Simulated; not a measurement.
# A vibronic line shape

A model of a colour centre with displaced harmonic modes; the modes are chosen for illustration and stand for no material. The left panel shows one vibration and how strongly an electronic transition excites it, the right one the spectrum that follows at 400 K. The transition without any vibration lies at 3.349 eV (dashed).

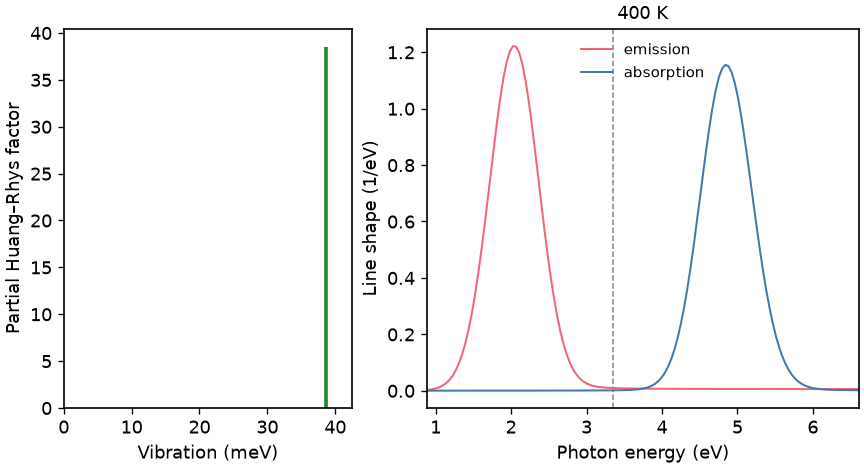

The Huang–Rhys factor is 38.50, the mean number of quanta that the transition leaves behind at low temperature, and the relaxation energy 1.49 eV. At absolute zero the zero-phonon line has a share exp(−38.50) = 1.9 × 10⁻¹⁷ of the line shape, before the factor of the photon energy that emission and absorption add, so the spectrum is all sideband. Emission peaks at 2.024 eV and absorption at 4.838 eV, on either side of the zero-phonon line.

Values given without a source come from calculations.

Run time: 0.39 s on 1 thread of Intel Xeon 6975P-C (Granite Rapids), shared host (sum-sidebands (post-processing)).
